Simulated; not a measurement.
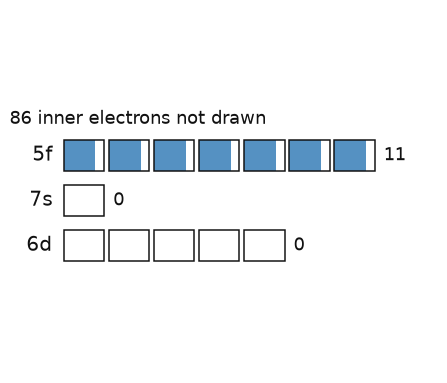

Fig. 1: The outer shells as the input fills them: a box for each of the 2l + 1 orbitals, shaded by the share of the shell that is filled, with the electron count at the right.

Atomic calculation, with input and output: Es²⁺

- system: the Es²⁺ ion in the configuration [Rn] 5f11 (open shells shared over both j by 2j + 1). The speed of light is set to 13703.6 atomic units.
- method: Dirac Kohn-Sham, PBE, spin-unpolarised, spherical densities, point nucleus (the in-house radial solver)

**The input**
```
Z 99
configuration [Rn] 5f11 7s0 6d0
relativity Dirac
functional pbe,pbe
spin unpolarised
j_filling average
nucleus point
c 13703.59991
```

Energies in input and log are in hartree, lengths in bohr.

Hardware: 1 thread of Arm Neoverse V2, 23 GiB of memory available, shared host.

The run was one of a batch that the task file lists, launched with:
```bash
python <driver script> task.json out
```

**Log**
```
1s1/2   1   2.0000       -4299.63904677
2s1/2   1   2.0000        -757.15421563
2p1/2   1   2.0000        -734.41893189
2p3/2   1   4.0000        -734.40521290
3s1/2   1   2.0000        -195.58839423
3p1/2   1   2.0000        -184.28239148
3p3/2   1   4.0000        -184.27924199
3d3/2   1   4.0000        -163.15403482
3d5/2   1   6.0000        -163.15314498
4s1/2   1   2.0000         -51.39425082
4p1/2   1   2.0000         -46.03488152
4p3/2   1   4.0000         -46.03403930
4d3/2   1   4.0000         -36.00346163
4d5/2   1   6.0000         -36.00324221
4f5/2   1   6.0000         -21.99132537
4f7/2   1   8.0000         -21.99125767
5s1/2   1   2.0000         -11.48713073
5p1/2   1   2.0000          -9.31380222
5p3/2   1   4.0000          -9.31358920
5d3/2   1   4.0000          -5.46058217
5d5/2   1   6.0000          -5.46053522
5f5/2   1   4.7143          -0.95086467
5f7/2   1   6.2857          -0.95085683
6s1/2   1   2.0000          -1.88549327
6p1/2   1   2.0000          -1.29993477
6p3/2   1   4.0000          -1.29990487
7s1/2   1   0.0000          -0.46680882
6d3/2   1   0.0000          -0.50838094
6d5/2   1   0.0000          -0.50837794
Etot -30549.4008858493
Ekin 30544.196730993586
Encl -72454.60471492044
Eh 11852.276536889804
Exc -491.26943881225213
err 1.2559431492907794e-08
it 15
```

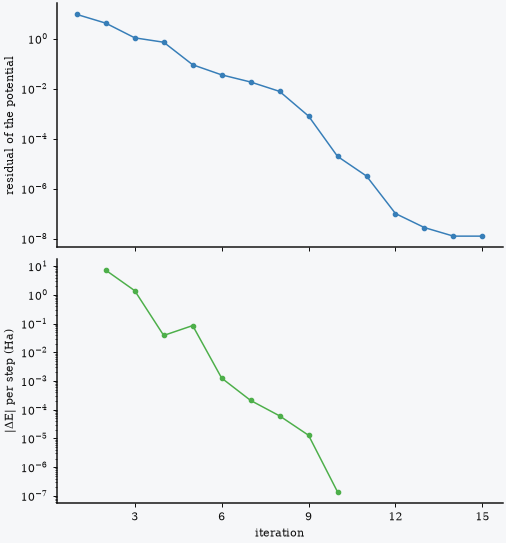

Fig. 2: Convergence: residual of the potential and change of the energy from step to step (the smallest changes aren't drawn) against the iteration. The residual falls almost steadily, with no more than small rises or pauses. It goes from 9.4 to 1.3×10⁻⁸ in 15 steps.

**Orbitals**

```
orbital  occupation  energy (eV)  ⟨r⟩ (bohr)  outer maximum (bohr)
     1s           2    −116999.1     0.01527                0.0101
     2s           2     −20603.2     0.06371                0.0547
  2p1/2           2     −19984.6     0.05368                0.0423
  2p3/2           4     −19984.2     0.05368                0.0423
     3s           2      −5322.2      0.1577                 0.147
  3p1/2           2      −5014.6      0.1493                 0.138
  3p3/2           4      −5014.5      0.1493                 0.138
  3d3/2           4      −4439.6      0.1289                 0.107
  3d5/2           6      −4439.6      0.1289                 0.107
     4s           2      −1398.5      0.3321                 0.318
  4p1/2           2      −1252.7      0.3303                 0.314
  4p3/2           4      −1252.7      0.3303                 0.314
  4d3/2           4     −979.704      0.3238                 0.301
  4d5/2           6     −979.698      0.3238                 0.301
  4f5/2           6     −598.414      0.3056                 0.251
  4f7/2           8     −598.413      0.3056                 0.251
     5s           2     −312.581      0.6724                 0.641
  5p1/2           2     −253.441      0.6965                 0.657
  5p3/2           4     −253.436      0.6965                 0.657
  5d3/2           4     −148.590      0.7613                 0.695
  5d5/2           6     −148.589      0.7613                 0.695
     6s           2      −51.307       1.538                  1.39
  6p1/2           2      −35.373       1.736                  1.52
  6p3/2           4      −35.372       1.736                  1.52
  5f5/2       4.714      −25.874       1.050                 0.813
  5f7/2       6.286      −25.874       1.050                 0.813
  6d3/2           0      −13.834       2.573                  2.07
  6d5/2           0      −13.834       2.573                  2.07
     7s           0      −12.703       3.785                  3.45
```

**Slater integrals of the outer shells (hartree)**

| integral | value |
| --- | --- |
| F0(5f7/2,5f7/2) | 0.8680 |
| F2(5f7/2,5f7/2) | 0.4308 |
| F4(5f7/2,5f7/2) | 0.2816 |
| F6(5f7/2,5f7/2) | 0.2069 |
| F0(5f7/2,5f5/2) | 0.8680 |
| F2(5f7/2,5f5/2) | 0.4308 |
| F4(5f7/2,5f5/2) | 0.2816 |
| F6(5f7/2,5f5/2) | 0.2069 |
| G0(5f7/2,5f5/2) | 0.8680 |
| G2(5f7/2,5f5/2) | 0.4308 |
| G4(5f7/2,5f5/2) | 0.2816 |
| G6(5f7/2,5f5/2) | 0.2069 |
| F0(5f7/2,6p3/2) | 0.6093 |
| F2(5f7/2,6p3/2) | 0.2410 |

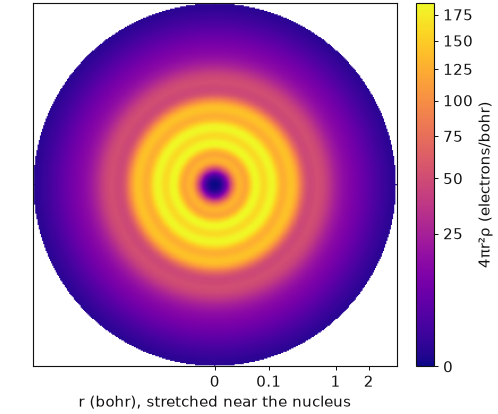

Fig. 3: The radial density 4πr²ρ as a disc about the nucleus, with the radius drawn as r to the power 0.35. There are 5 maxima, at r = 0.0115, 0.0472, 0.117, 0.270 and 0.640 bohr, parted by minima at 0.0193, 0.0769, 0.201 and 0.524 bohr, inside which lie 1.9, 11.4, 31.2 and 62.2 electrons. The outermost maximum rises little above the minimum before it. The configuration has 6 principal shells, so not every shell has a maximum of its own.

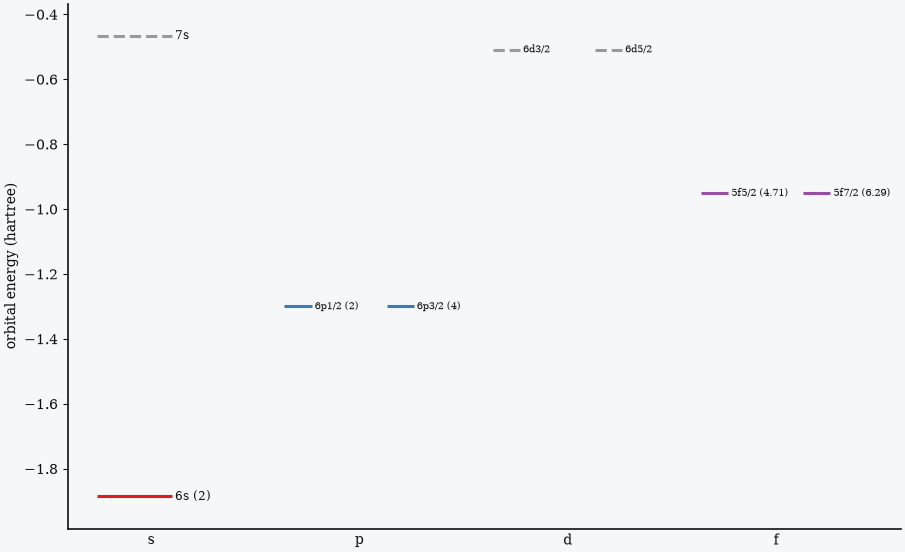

Fig. 4: The outer levels are drawn (occupations in brackets, the lower j at the left of each column, empty levels dashed). The highest occupied level is 5f7/2 at −0.951 hartree. The highest 4 occupied levels, from the top down, are 5f7/2 (−0.951 hartree), 5f5/2 (−0.951 hartree), 6p3/2 (−1.30 hartree), 6p1/2 (−1.30 hartree). The lowest empty level drawn is 6d3/2 at −0.508 hartree. Spin-orbit splittings: 6d 3.00×10⁻⁶ hartree, 5f 7.84×10⁻⁶ hartree, 6p 2.99×10⁻⁵ hartree.

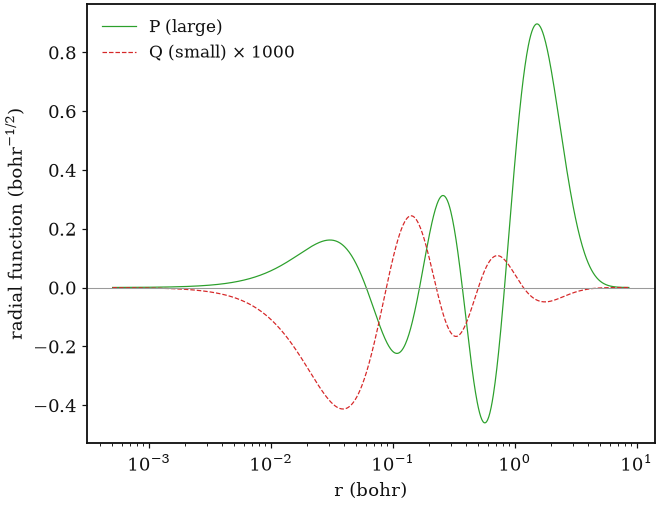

Fig. 5: The large and small radial components of the 6p3/2 spinor. The spinor has κ = −2: the large component has l = 1 and 4 radial nodes (r = 0.0606, 0.166, 0.372 and 0.824 bohr), the small one has l = 2. The small component carries 2.1×10⁻⁶ % of the norm; ⟨r⟩ = 1.74 bohr and the eigenvalue is −35.4 eV.

**Results in brief**

```tsv
quantity	value
outcome	converged
total energy	−30549.4009 hartree
kinetic energy	30544.1967 hartree
electron–nucleus energy	−72454.6047 hartree
Hartree energy	11852.2765 hartree
exchange–correlation energy	−491.269439 hartree
radius at density 0.001 e/bohr³	3.57 bohr
SCF iterations	15
```

**Remarks**

The speed of light is 100 times its true value, so the relativistic shifts and splittings are not those of the real element.

The run behind this took 0.23 s (wall time) on one thread of Arm Neoverse V2. The machine was shared, so the time is rough.
